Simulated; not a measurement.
## Electronic structure of C4H6BFO2 (SMILES C[B-]1(F)OC=CC=[O+]1) in real space

Input

```
crystal:
  periodic: [false, false, false]
  atoms:
    - {symbol: C, position_ang: [-0.232800, -1.852606, -1.182597]}
    - {symbol: B, position_ang: [0.447704, -0.710357, -0.331851]}
    - {symbol: F, position_ang: [1.798316, -0.822651, -0.100267]}
    - {symbol: O, position_ang: [0.252044, 0.661246, -1.008643]}
    - {symbol: C, position_ang: [0.135756, 1.720487, -0.320359]}
    - {symbol: C, position_ang: [-0.076673, 1.732971, 1.047589]}
    - {symbol: C, position_ang: [-0.303756, 0.510345, 1.656014]}
    - {symbol: O, position_ang: [-0.207933, -0.605272, 1.059801]}
    - {symbol: H, position_ang: [-1.304959, -1.690184, -1.321524]}
    - {symbol: H, position_ang: [0.226076, -1.917749, -2.172622]}
    - {symbol: H, position_ang: [-0.102394, -2.822392, -0.695291]}
    - {symbol: H, position_ang: [0.168432, 2.651536, -0.888568]}
    - {symbol: H, position_ang: [-0.184077, 2.658938, 1.590680]}
    - {symbol: H, position_ang: [-0.628736, 0.456489, 2.696336]}
basis:
  gaussian: {orbitals: def2-TZVPP}
hamiltonian: {xc: pbe0, dispersion: d4}
output: {orbitals: {seedname: orbitals}}
```

Command:

```sh
dft run in.yaml --threads 4 --pin off --events-out ev --progress --plain --max-ram 11315MiB
```

Geometry: PBE0-D4/def2-TZVP.

These are results of RKS PBE0-D4/def2-TZVPP, not measurements.

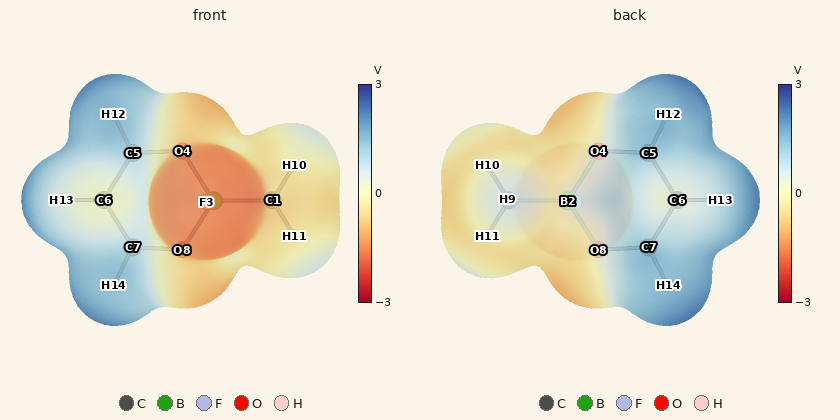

Figure 1. The molecular electrostatic potential painted on the density surface at 0.004 e/bohr³, seen from the front and from behind; the colour scale runs from red (negative) to blue (positive).

Q: Where is the surface potential most negative and most positive?

A: The most negative region (about −1.7 V, or −39 kcal/mol for a unit charge) lies over F3, the most positive (about +2.2 V, or +51 kcal/mol for a unit charge) over H12, H13 and H14.

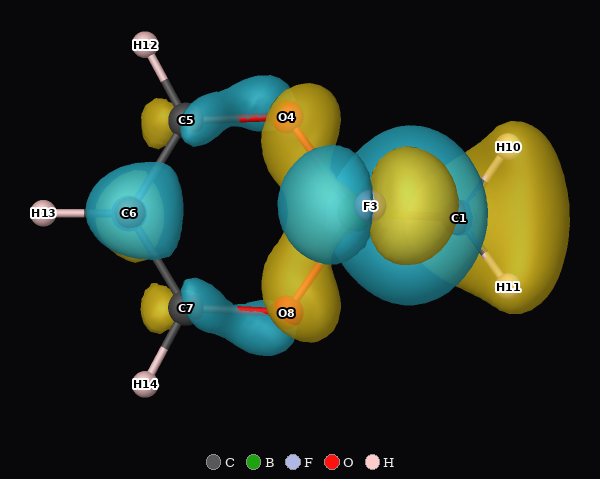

Figure 2. The HOMO−1 at ±0.1 Å⁻³ᐟ² (yellow and cyan are the two phases), seen across its widest extent.

Q: Where does this orbital lie, and at what energy?

A: Its weight (Hirshfeld) is mainly on C1 (about 35 %), F3 (about 20 %) and B2 (about 15 %). Its energy is −8.77 eV.

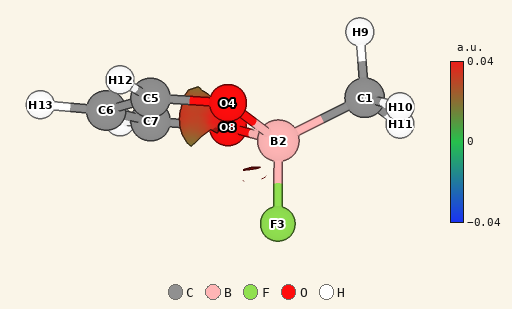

Figure 3. Non-covalent interaction (NCI) plot: the surface where the reduced density gradient is 0.5, for densities under 0.05 a.u., coloured by sign(λ₂)ρ; seen from one side.

Q: Which non-covalent interactions does the plot reveal?

A: Inside the ring or cage of B2, O4, C5, C6, C7 and O8: steric crowding (red).

The PBE0-D4/def2-TZVPP single point behind this (14 atoms in its input) needed 5.5 s of wall time on 4 threads of Arm Neoverse V2. The host was shared, so the time is rough. The program was a development build.
